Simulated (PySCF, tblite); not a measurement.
# C₁₂H₉BrSe: geometry, infrared bands, NMR shifts, spin-spin couplings and electronic excitations, part 2 of 2

tblite 0.8.0 and PySCF 2.14.0. Atoms count from 0. Earlier steps stand in the parts before.

## Step 5: Nuclear shieldings: PBE0/pcSseg-1

Job settings and geometry (Å):

```
{"job": {"kind": "nmr", "xc": "PBE0", "basis": "pcSseg-1"}, "charge": 0, "multiplicity": 1}
Br    -5.493710     1.166059     2.461943
C     -3.922926     0.516127     1.644598
C     -3.785477    -0.848380     1.399707
C     -2.617410    -1.323741     0.807251
C     -1.597682    -0.440051     0.441644
Se    -0.058574    -1.143103    -0.444237
C      1.280634    -0.004036     0.307710
C      1.387049     0.171343     1.691976
C      2.395156     0.977999     2.211998
C      3.315652     1.591679     1.360553
C      3.217173     1.404792    -0.016352
C      2.195755     0.616397    -0.546953
C     -1.754305     0.929031     0.683341
C     -2.908845     1.408054     1.293765
H     -4.580584    -1.539649     1.684329
H     -2.497973    -2.397023     0.639826
H      0.676532    -0.321781     2.359177
H      2.469905     1.118176     3.293195
H      4.110226     2.217434     1.773407
H      3.931317     1.886680    -0.688466
H      2.100580     0.491246    -1.628108
H     -0.966815     1.629192     0.396602
H     -3.027408     2.475622     1.487264
```

With the program's defaults for keys left out, this is: GIAO PBE0/pcSseg-1 NMR shielding, non-relativistic, gas phase.

What it wrote:

```text
coarse grid: 99072 points
cycle   1  E = -5436.6147259525  dE =  2.490e-01  |g| = 1.026e+00  |ddm| = 5.392e+00
cycle   2  E = -5436.6091201868  dE =  5.606e-03  |g| = 7.086e-01  |ddm| = 1.074e+00
cycle   3  E = -5436.6653086165  dE = -5.619e-02  |g| = 2.289e-01  |ddm| = 7.600e-01
cycle   4  E = -5436.6765485002  dE = -1.124e-02  |g| = 7.290e-02  |ddm| = 3.182e-01
cycle   5  E = -5436.6777649959  dE = -1.216e-03  |g| = 2.325e-02  |ddm| = 8.686e-02
cycle   6  E = -5436.6779139079  dE = -1.489e-04  |g| = 4.030e-03  |ddm| = 3.097e-02
cycle   7  E = -5436.6779168617  dE = -2.954e-06  |g| = 2.112e-03  |ddm| = 6.774e-03
final grid: 208992 points
cycle   8  E = -5436.6779548067  dE =  2.978e-06  |g| = 3.890e-03  |ddm| = 6.797e-03
cycle   9  E = -5436.6779425422  dE =  1.226e-05  |g| = 7.637e-03  |ddm| = 1.243e-02
cycle  10  E = -5436.6779589753  dE = -1.643e-05  |g| = 5.348e-04  |ddm| = 8.410e-03
cycle  11  E = -5436.6779590454  dE = -7.017e-08  |g| = 8.202e-05  |ddm| = 5.896e-04
cycle  12  E = -5436.6779590470  dE = -1.572e-09  |g| = 1.863e-05  |ddm| = 1.032e-04
cycle  13  E = -5436.6779590471  dE = -6.366e-11  |g| = 3.862e-06  |ddm| = 2.093e-05
converged SCF energy = -5436.6779590471

GIAO shielding tensors (ppm)
atom      isotropic    diamagn.    paramagn.     s11        s22        s33       span
  0 Br    2029.028    3117.978   -1088.950   1577.294   1605.615   2904.173   1326.879
  1 C       43.935     256.246    -212.310    -49.014     55.043    125.776    174.790
  2 C       46.884     249.012    -202.127    -53.766     44.494    149.924    203.690
  3 C       47.007     250.563    -203.556    -58.187     43.149    156.058    214.244
  4 C       35.737     259.589    -223.853    -47.298      5.128    149.381    196.680
  5 Se    1351.202    2998.132   -1646.930   1035.000   1278.386   1740.221    705.222
  6 C       38.036     260.576    -222.540    -51.507     16.512    149.102    200.609
  7 C       43.081     249.855    -206.774    -62.250     30.218    161.273    223.523
  8 C       48.964     253.697    -204.733    -62.739     37.021    172.608    235.347
  9 C       50.769     253.852    -203.083    -58.556     34.001    176.862    235.418
 10 C       50.125     253.930    -203.805    -59.206     37.111    172.470    231.676
 11 C       44.040     250.382    -206.342    -65.280     40.257    157.143    222.423
 12 C       45.404     251.593    -206.189    -57.551     32.054    161.709    219.260
 13 C       45.713     250.086    -204.373    -57.140     44.622    149.657    206.797
 14 H       23.818      28.222      -4.403     18.870     23.402     29.183     10.313
 15 H       23.722      31.814      -8.092     19.018     22.701     29.445     10.427
 16 H       23.723      32.534      -8.811     19.332     20.867     30.971     11.639
 17 H       23.843      28.954      -5.111     20.437     23.754     27.338      6.901
 18 H       23.858      27.276      -3.418     20.668     24.845     26.062      5.394
 19 H       23.792      28.582      -4.790     20.352     24.486     26.539      6.187
 20 H       23.458      32.499      -9.041     18.981     21.808     29.585     10.603
 21 H       24.181      33.473      -9.292     19.147     21.461     31.935     12.788
 22 H       23.937      29.492      -5.556     18.878     22.885     30.049     11.171
```

It took 93 s on 2 threads of Intel Xeon Platinum 8488C, shared host; peak memory 2.6 GiB.

Shifts follow as δ = σ(reference) − σ, with reference shieldings (ppm) from runs at the same level and on the same kind of geometry: 1H TMS 31.27, 13C TMS 184.4, 77Se Me2Se 1770, 79Br HBr 2584. The references are single molecules in the gas phase. Atoms listed in one row are averaged.

| atoms | environment | σ (ppm) | δ (ppm) |
| --- | --- | --- | --- |
| C4 | substituted aromatic carbon | 35.7 | 148.7 |
| C6 | substituted aromatic carbon | 38.0 | 146.4 |
| C7, C11 | aromatic CH | 43.6 | 140.8 |
| C1 | aromatic carbon bearing bromine | 43.9 | 140.5 |
| C3, C12 | aromatic CH | 46.2 | 138.2 |
| C2, C13 | aromatic CH | 46.3 | 138.1 |
| C8, C10 | aromatic CH | 49.5 | 134.9 |
| C9 | aromatic CH | 50.8 | 133.6 |
| H16, H20 | hydrogen on an aromatic CH | 23.59 | 7.68 |
| H17, H19 | hydrogen on an aromatic CH | 23.82 | 7.45 |
| H18 | hydrogen on an aromatic CH | 23.86 | 7.41 |
| H14, H22 | hydrogen on an aromatic CH | 23.88 | 7.39 |
| H15, H21 | hydrogen on an aromatic CH | 23.95 | 7.32 |
| Br0 | bromine bonded to C | 2029 | 555 |
| Se5 | selenium bonded to 2 C | 1351 | 419 |

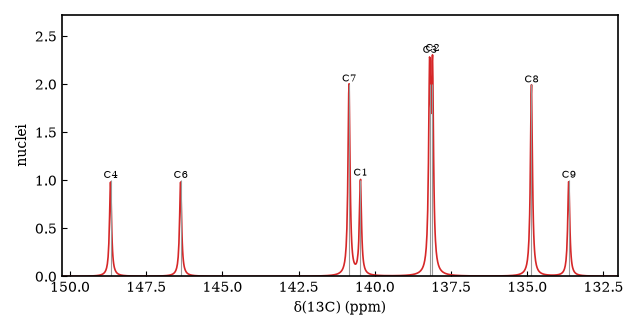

13C lines at the computed shifts, without couplings. Lines are broadened to a width of 0.08 ppm (Lorentzian).

Charges from the same density, by scheme (e):

| atoms | Mulliken | IAO | Hirshfeld | ESP fit |
| --- | --- | --- | --- | --- |
| Br0 | -0.08 | 0.01 | -0.02 | -0.02 |
| C1 | -0.24 | -0.07 | 0.00 | -0.24 |
| C2, C13 | 0.06 | -0.15 | -0.05 | 0.04 |
| C3, C12 | 0.02 | -0.15 | -0.05 | -0.10 |
| C4 | -0.36 | -0.14 | -0.03 | -0.09 |
| Se5 | 0.21 | 0.23 | 0.08 | -0.06 |
| C6 | -0.42 | -0.14 | -0.03 | -0.09 |
| C7, C11 | 0.04 | -0.15 | -0.05 | 0.02 |
| C8, C10 | -0.09 | -0.15 | -0.04 | -0.23 |
| C9 | -0.08 | -0.15 | -0.05 | -0.09 |

Mulliken charges:

Br0 -0.08; C1 -0.24; C2 0.06; C3 0.01; C4 -0.36; Se5 0.21; C6 -0.42; C7 0.06; C8 -0.09; C9 -0.08; C10 -0.09; C11 0.03; C12 0.04; C13 0.06; H14 0.10; H15 0.10; H16 0.10; H17 0.10; H18 0.10; H19 0.10; H20 0.09; H21 0.11; H22 0.10

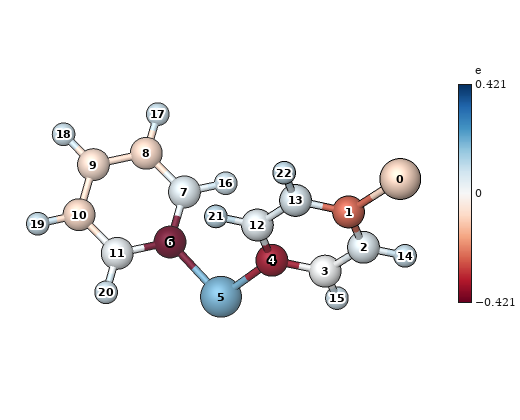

Mulliken charges, as colours on the atoms.

Mayer bond orders: Br0–C1 1.06, C1–C2 1.36, C2–C3 1.43, C3–C4 1.36, C4–Se5 1.03, Se5–C6 1.05, C6–C7 1.35, C7–C8 1.45, C8–C9 1.41, C9–C10 1.44, C10–C11 1.43, C4–C12 1.35, C12–C13 1.45, C13–C1 1.34, C11–C6 1.37.

Ring of atoms C1, C2, C3, C4, C12, C13: NICS(0) -8.0, NICS(1) -10.1, NICS(1)zz -24.1 ppm (means of both faces).

Ring of atoms C6, C7, C8, C9, C10, C11: NICS(0) -8.0, NICS(1) -10.6, NICS(1)zz -27.0 ppm (means of both faces).

## Step 6: J couplings: B3LYP/pcSseg-1+pcJ-1

Same as in step 5 but for these lines:

```diff
@@ -1,2 +1,2 @@
-{"job": {"kind": "nmr", "xc": "PBE0", "basis": "pcSseg-1"}, "charge": 0, "multiplicity": 1}
+{"job": {"kind": "j", "xc": "B3LYP", "basis": "pcJ-1"}, "charge": 0, "multiplicity": 1}
 Br    -5.493710     1.166059     2.461943
```

With the program's defaults for keys left out, this is: B3LYP/pcJ-1 Br:pcSseg-1 Se:pcSseg-1 indirect spin-spin coupling, non-relativistic, gas phase.

What it wrote:

```text
coarse grid: 99072 points
cycle   1  E = -5437.8754168756  dE =  7.308e-02  |g| = 1.115e+00  |ddm| = 5.327e+00
cycle   2  E = -5437.8483173712  dE =  2.710e-02  |g| = 8.526e-01  |ddm| = 1.024e+00
cycle   3  E = -5437.9388393413  dE = -9.052e-02  |g| = 2.732e-01  |ddm| = 8.790e-01
cycle   4  E = -5437.9553934070  dE = -1.655e-02  |g| = 8.523e-02  |ddm| = 3.714e-01
cycle   5  E = -5437.9570276034  dE = -1.634e-03  |g| = 3.264e-02  |ddm| = 1.010e-01
cycle   6  E = -5437.9573178199  dE = -2.902e-04  |g| = 5.198e-03  |ddm| = 3.905e-02
cycle   7  E = -5437.9573231349  dE = -5.315e-06  |g| = 2.767e-03  |ddm| = 8.824e-03
final grid: 208992 points
cycle   8  E = -5437.9572970263  dE =  6.432e-06  |g| = 5.526e-03  |ddm| = 8.408e-03
cycle   9  E = -5437.9572662768  dE =  3.075e-05  |g| = 1.180e-02  |ddm| = 1.685e-02
cycle  10  E = -5437.9573054304  dE = -3.915e-05  |g| = 7.729e-04  |ddm| = 1.167e-02
cycle  11  E = -5437.9573055737  dE = -1.433e-07  |g| = 1.435e-04  |ddm| = 7.853e-04
cycle  12  E = -5437.9573055787  dE = -5.078e-09  |g| = 2.446e-05  |ddm| = 1.554e-04
cycle  13  E = -5437.9573055789  dE = -1.210e-10  |g| = 4.866e-06  |ddm| = 2.320e-05
converged SCF energy = -5437.9573055789

Indirect spin-spin couplings (Hz)
  i      j    bonds     total        FC       PSO       DSO        SD
  1 C   14 H    2     -2.983    -2.163    -0.905     0.084         -
  1 C   15 H    3     11.460    11.355     0.344    -0.239         -
  1 C   21 H    3     11.802    11.694     0.323    -0.214         -
  1 C   22 H    2     -2.818    -2.019    -0.893     0.094         -
  2 C   14 H    1    174.388   173.144     0.121     1.123         -
  2 C   15 H    2      1.947     3.001    -0.935    -0.119         -
  2 C   21 H    4     -1.293    -1.322     0.325    -0.296         -
  2 C   22 H    3      6.064     6.067     0.380    -0.383         -
  3 C   14 H    2      1.547     2.586    -0.901    -0.138         -
  3 C   15 H    1    171.421   170.147     0.137     1.137         -
  3 C   16 H    5      0.184     0.093    -0.143     0.234         -
  3 C   21 H    3      7.487     7.510     0.321    -0.344         -
  3 C   22 H    4     -1.093    -1.129     0.349    -0.314         -
  4 C   14 H    3      9.534     9.456     0.316    -0.238         -
  4 C   15 H    2     -0.251     0.634    -0.996     0.111         -
  4 C   17 H    5      0.158     0.129     0.072    -0.043         -
  4 C   18 H    6     -0.438    -0.411     0.134    -0.161         -
  4 C   19 H    5      0.167     0.237     0.128    -0.198         -
  4 C   20 H    4     -0.558    -0.303    -0.001    -0.254         -
  4 C   21 H    2     -1.257    -0.384    -1.038     0.165         -
  4 C   22 H    3      9.621     9.530     0.320    -0.229         -
  6 C   15 H    4     -0.368    -0.069     0.035    -0.334         -
  6 C   16 H    2     -1.039    -0.148    -1.026     0.135         -
  6 C   17 H    3      9.871     9.830     0.332    -0.291         -
  6 C   18 H    4     -1.689    -1.791     0.369    -0.267         -
  6 C   19 H    3      9.769     9.739     0.329    -0.299         -
  6 C   20 H    2     -0.395     0.520    -1.005     0.091         -
  7 C   16 H    1    172.434   171.272     0.001     1.161         -
  7 C   17 H    2      2.177     3.376    -0.988    -0.211         -
  7 C   18 H    3      8.221     8.302     0.340    -0.421         -
  7 C   19 H    4     -1.395    -1.391     0.358    -0.362         -
  7 C   20 H    3      6.671     6.709     0.349    -0.387         -
  7 C   21 H    5      0.337     0.116    -0.240     0.462         -
  8 C   16 H    2      1.363     2.503    -0.951    -0.188         -
  8 C   17 H    1    167.910   166.808     0.214     0.889         -
  8 C   18 H    2      1.913     3.100    -0.887    -0.300         -
  8 C   19 H    3      8.458     8.563     0.356    -0.462         -
  8 C   20 H    4     -1.214    -1.236     0.389    -0.367         -
  9 C   16 H    3      8.162     8.237     0.327    -0.403         -
  9 C   17 H    2      1.667     2.847    -0.880    -0.300         -
  9 C   18 H    1    167.966   166.849     0.261     0.856         -
  9 C   19 H    2      1.508     2.724    -0.905    -0.310         -
  9 C   20 H    3      7.964     8.044     0.344    -0.424         -
 10 C   16 H    4     -1.264    -1.291     0.379    -0.353         -
 10 C   17 H    3      8.374     8.479     0.357    -0.461         -
 10 C   18 H    2      1.846     3.064    -0.909    -0.309         -
 10 C   19 H    1    167.814   166.702     0.237     0.875         -
 10 C   20 H    2      1.594     2.703    -0.886    -0.222         -
 11 C   16 H    3      6.679     6.729     0.326    -0.376         -
 11 C   17 H    4     -1.369    -1.363     0.359    -0.365         -
 11 C   18 H    3      8.294     8.374     0.350    -0.430         -
 11 C   19 H    2      2.141     3.299    -0.928    -0.231         -
 11 C   20 H    1    171.261   170.046     0.118     1.097         -
 11 C   21 H    5      0.213     0.081    -0.203     0.335         -
 12 C   14 H    4     -1.109    -1.145     0.346    -0.310         -
 12 C   15 H    3      7.493     7.507     0.345    -0.359         -
 12 C   16 H    5      0.270     0.082    -0.214     0.402         -
 12 C   21 H    1    173.915   172.736    -0.034     1.212         -
 12 C   22 H    2      1.743     2.815    -0.956    -0.116         -
 13 C   14 H    3      6.139     6.142     0.380    -0.384         -
 13 C   15 H    4     -1.270    -1.292     0.335    -0.313         -
 13 C   21 H    2      1.843     2.912    -0.990    -0.080         -
 13 C   22 H    1    174.502   173.271     0.094     1.137         -
 14 H   15 H    3      9.756     9.533    -0.033     0.256         -
 14 H   20 H    7     -0.198     0.002     0.521    -0.721         -
 14 H   21 H    5      0.478     0.460     1.551    -1.532         -
 14 H   22 H    4      2.126     2.239     1.686    -1.800         -
 15 H   19 H    7     -0.227     0.011     0.548    -0.786         -
 15 H   20 H    6     -0.586     0.041     0.451    -1.078         -
 15 H   21 H    4      2.023     2.112     1.600    -1.689         -
 15 H   22 H    5      0.479     0.461     1.599    -1.582         -
 16 H   17 H    3      9.127     9.127    -0.079     0.079         -
 16 H   18 H    4      1.009     0.995     1.573    -1.559         -
 16 H   19 H    5      0.614     0.657     1.590    -1.632         -
 16 H   20 H    4      1.607     1.736     1.625    -1.755         -
 16 H   21 H    6      0.479     0.156    -0.649     0.972         -
 17 H   18 H    3      8.283     8.458     0.149    -0.324         -
 17 H   19 H    4      1.248     1.315     1.669    -1.735         -
 17 H   20 H    5      0.592     0.638     1.625    -1.672         -
 18 H   19 H    3      8.419     8.608     0.162    -0.350         -
 18 H   20 H    4      1.022     1.015     1.631    -1.624         -
 19 H   20 H    3      8.841     8.844     0.056    -0.059         -
 20 H   21 H    6      0.186     0.036    -0.461     0.610         -
 21 H   22 H    3     10.030     9.814    -0.196     0.412         -
```

Run time: 4.4 min. Hardware: 2 threads of Intel Xeon Platinum 8488C, shared host; peak memory 4.2 GiB.

A choice of the couplings up to four bonds, sorted by the number of bonds, with means over like pairs; isotopes 13C, 1H:

| pair | bonds | J (Hz) | Fermi contact (Hz) | dihedral (°) |
| --- | --- | --- | --- | --- |
| C2–H14 | 1 | 174.4 | 173.2 | – |
| C3–H15 | 1 | 172.7 | 171.4 | – |
| C7–H16 | 1 | 171.8 | 170.7 | – |
| C9–H18 | 1 | 168.0 | 166.8 | – |
| C8–H17 | 1 | 167.9 | 166.8 | – |
| C1–H14 | 2 | -2.9 | -2.1 | – |
| C7–H17 | 2 | 2.2 | 3.3 | – |
| C2–H15 | 2 | 1.9 | 3.0 | – |
| C8–H18 | 2 | 1.9 | 3.1 | – |
| C3–H14 | 2 | 1.6 | 2.7 | – |
| C9–H17 | 2 | 1.6 | 2.8 | – |
| C8–H16 | 2 | 1.5 | 2.6 | – |
| C1–H15 | 3 | 11.6 | 11.5 | 178 |
| H14–H15 | 3 | 9.9 | 9.7 | -1 |
| C6–H17 | 3 | 9.8 | 9.8 | 180 |
| C4–H14 | 3 | 9.6 | 9.5 | 180 |
| H16–H17 | 3 | 9.0 | 9.0 | 0 |
| C8–H19 | 3 | 8.4 | 8.5 | 180 |
| H17–H18 | 3 | 8.4 | 8.5 | 0 |
| C7–H18 | 3 | 8.3 | 8.3 | -180 |
| C9–H16 | 3 | 8.1 | 8.1 | 179 |
| H14–H22 | 4 | 2.1 | 2.2 | – |
| H15–H21 | 4 | 2.0 | 2.1 | – |
| C6–H18 | 4 | -1.7 | -1.8 | – |
| H16–H20 | 4 | 1.6 | 1.7 | – |
| C7–H19 | 4 | -1.4 | -1.4 | – |
| C2–H21 | 4 | -1.3 | -1.3 | – |
| H17–H19 | 4 | 1.2 | 1.3 | – |
| C8–H20 | 4 | -1.2 | -1.3 | – |
| C3–H22 | 4 | -1.1 | -1.1 | – |

The spin-dipole term was not solved, so all couplings lack that part.

The response was solved for the nuclei of H alone, so couplings that need other nuclei can be missing.

Quadrupole couplings from the field gradients of the same density:

| atom | isotope | eQq/h (MHz) | η |
| --- | --- | --- | --- |
| Br0 | 79Br | 580.6 | 0.06 |

Shifts (PBE0/pcSseg-1, unscaled) and these couplings together give the proton spectrum at 300 MHz below. Couplings to quadrupolar nuclei are left out.

1H NMR δ 7.68 (m, 2H), 7.45 (m, 2H), 7.41 (m, 1H), 7.39 (m, 2H), 7.32 (m, 2H).

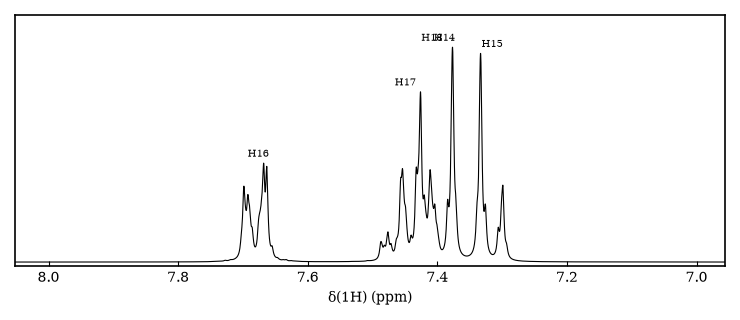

Simulated proton spectrum at 300 MHz, by exact diagonalisation of each spin system; lines 1.2 Hz wide, exchangeable protons uncoupled.

## Step 7: Excited states and response: CAM-B3LYP/def2-SVPD

Same as in step 6 but for these lines:

```diff
@@ -1,2 +1,2 @@
-{"job": {"kind": "j", "xc": "B3LYP", "basis": "pcJ-1"}, "charge": 0, "multiplicity": 1}
+{"job": {"kind": "uv", "xc": "CAM-B3LYP", "basis": "def2-SVPD", "ip": false}, "charge": 0, "multiplicity": 1}
 Br    -5.493710     1.166059     2.461943
```

Method: TDDFT CAM-B3LYP/def2-SVPD, vertical, gas phase, core orbitals frozen in the response.

What it wrote:

```text
coarse grid: 99072 points
cycle   1  E = -5437.4112911546  dE =  8.180e-01  |g| = 4.112e-01  |ddm| = 1.823e+01
cycle   2  E = -5437.4341024778  dE = -2.281e-02  |g| = 3.402e-01  |ddm| = 5.592e+00
cycle   3  E = -5437.4585892636  dE = -2.449e-02  |g| = 8.854e-02  |ddm| = 1.343e+00
cycle   4  E = -5437.4604513748  dE = -1.862e-03  |g| = 3.702e-02  |ddm| = 4.733e-01
cycle   5  E = -5437.4607550115  dE = -3.036e-04  |g| = 1.143e-02  |ddm| = 1.715e-01
cycle   6  E = -5437.4607908708  dE = -3.586e-05  |g| = 2.390e-03  |ddm| = 4.832e-02
cycle   7  E = -5437.4607925108  dE = -1.640e-06  |g| = 1.091e-03  |ddm| = 1.483e-02
final grid: 208992 points
cycle   8  E = -5437.4607611672  dE =  2.672e-08  |g| = 1.369e-03  |ddm| = 1.722e-02
cycle   9  E = -5437.4607607399  dE =  4.273e-07  |g| = 1.893e-03  |ddm| = 9.597e-03
cycle  10  E = -5437.4607616605  dE = -9.206e-07  |g| = 1.531e-04  |ddm| = 5.800e-03
cycle  11  E = -5437.4607616671  dE = -6.616e-09  |g| = 3.432e-05  |ddm| = 5.635e-04
cycle  12  E = -5437.4607616679  dE = -7.840e-10  |g| = 1.940e-05  |ddm| = 3.975e-04
converged SCF energy = -5437.4607616679

Static polarisability (au): isotropic 192.678, principal 132.914 176.500 268.620

Singlet excitations
state   eV       nm        f      main configurations
  1   4.4552    278.3   0.03122   H->L+2 0.77
  2   4.5510    272.4   0.10070   H->L 0.78, H->L+1 0.14
  3   4.7035    263.6   0.22374   H->L+1 0.70, H->L 0.17
  4   5.0715    244.5   0.00102   H->L+3 0.61, H-2->L+2 0.10, H-1->L+1 0.08
  5   5.5318    224.1   0.03911   H->L+4 0.43, H->L+5 0.19
  6   5.5840    222.0   0.02846   H->L+5 0.26, H->L+4 0.18, H-1->L+4 0.14
  7   5.7603    215.2   0.07896   H-2->L 0.19, H->L+6 0.09, H-2->L+2 0.08
  8   5.8898    210.5   0.01399   H->L+7 0.54, H->L+6 0.23
  9   5.9575    208.1   0.00979   H->L+3 0.24, H-1->L+1 0.18, H-3->L 0.13
 10   6.0627    204.5   0.03149   H-1->L 0.26, H-1->L+2 0.17, H-1->L+1 0.12

Triplet excitations (Tamm-Dancoff, eV): 3.5959 3.7534 4.1304 4.3492
```

Wall time 3.8 min (2 threads of Intel Xeon Platinum 8488C, shared host); peak memory 3.6 GiB.

The orbitals next to the gap, with their largest atomic shares:

| orbital | eV | atoms |
| --- | --- | --- |
| HOMO−3 | -9.09 | C2 20 %, C3 17 %, C12 16 % |
| HOMO−2 | -8.85 | C7 18 %, C10 18 %, C8 16 % |
| HOMO−1 | -8.67 | Br0 24 %, C1 10 %, C4 9 % |
| HOMO | -7.27 | Se5 44 %, C4 10 %, C6 8 % |
| LUMO | 0.02 | C4 13 %, C1 12 %, C12 10 % |
| LUMO+1 | 0.14 | C13 14 %, C3 14 %, C4 8 % |
| LUMO+2 | 0.21 | Se5 19 %, C6 12 %, C9 10 % |

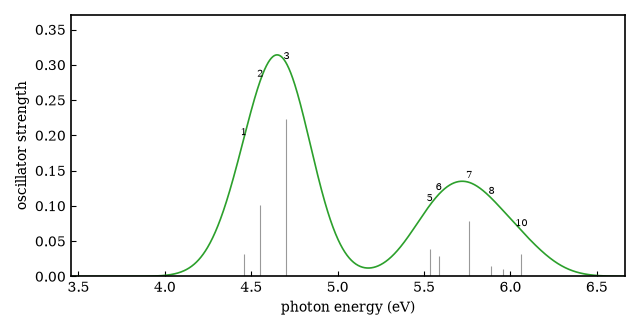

Absorption spectrum from the 10 singlet states computed; above the last one it falls off for lack of states. Lines are broadened to a width of 0.40 eV (Gaussian).

Further results of this job:

| property | computed |
| --- | --- |
| dipole moment (D) | 1.88 |
| polarisability (Å³) | 28.55 |
| HOMO–LUMO gap (eV) | 7.29 |
| −ε(HOMO) (eV) | 7.27 |

## Step 8: Outcome

This closing draws on all 2 parts.

| quantity | value |
| --- | --- |
| strongest single infrared mode (GFN2-xTB) | 1430 cm⁻¹, 72 km/mol |
| zero-point energy (GFN2-xTB) | 103.4 kcal/mol |
| point group | C1 |
| rotational constants (main isotopes) | 0.88, 0.16, 0.14 GHz |
| 13C shifts against TMS (PBE0/pcSseg-1, means over atoms taken as alike) | 148.7, 146.4, 140.8, 140.5, 138.2, 138.1, 134.9, 133.6 ppm |
| 1H shifts against TMS (PBE0/pcSseg-1, means over atoms taken as alike) | 7.68, 7.45, 7.41, 7.39, 7.32 ppm |
| 79Br shifts against HBr (PBE0/pcSseg-1) | 555 ppm |
| 77Se shifts against Me2Se (PBE0/pcSseg-1) | 419 ppm |
| largest coupling of the table (B3LYP/pcSseg-1+pcJ-1) | 1J(C,H) C2–H14, 174.4 Hz (mean over like pairs) |
| lowest singlet (CAM-B3LYP/def2-SVPD) | 4.46 eV (278 nm), f = 0.031 |
| brightest single state of those computed | state 3, 4.70 eV, f = 0.224 |
| lowest triplet | 3.60 eV |

Over 189 steps the energy fell by 0.362 eV; of the close pairs, C3–C4 changed most, 1.362 to 1.391 Å (GFN2-xTB). No mode is imaginary among the 63: a minimum at this level. The strongest single mode, at 1430 cm⁻¹, has its largest shares on C3, C13, C12 and C2 (the list is cut at 4 atoms). Unscaled tight-binding wavenumbers are off by several per cent, some by more. Its intensities can rank the bands wrongly. The start of the PBE0/def2-SVP relaxation was shaken at random by about 0.01 Å, so part of the energy gained, and of the first lengths quoted, undoes that. The optimisation took 6 steps and gained 0.194 eV; among the close pairs (by a distance rule), C3–C4 changed most, from 1.360 to 1.398 Å (PBE0/def2-SVP). No frequency check was run at this level, so the end point may be a saddle. C1 stands next to heavy halogen, whose spin-orbit shielding this run leaves out, so the computed shift lies too far downfield, most of all for carbon beside Br or I. NICS(1)zz of -24 ppm above the planar ring from C1 marks a diatropic (aromatic) ring current. NICS(1)zz of -27 ppm above the planar ring from C6 marks a diatropic (aromatic) ring current. In the run at B3LYP/pcSseg-1+pcJ-1, the largest coupling of the table is C2–H14 (mean over like pairs), 174.4 Hz, of which the Fermi-contact term gives 173.2 Hz. Couplings across rotatable bonds belong to this one conformer; where others are populated, the observed values are averages. The lowest singlet, at 4.46 eV, is HOMO→LUMO+2 0.77 and is weak; of the 10 states computed, the strongest absorption comes from state 3 at 4.70 eV. The lowest triplet lies 0.86 eV below the lowest singlet (triplets in Tamm-Dancoff, singlets in full TDDFT). Spin-orbit coupling is left out, which matters for shieldings and couplings at and beside the heavy atoms. These values are for one conformer; the search (at its own cheap level) found 2 more, at 1.08, 3.37 kcal/mol, and measured spectra average over such forms.
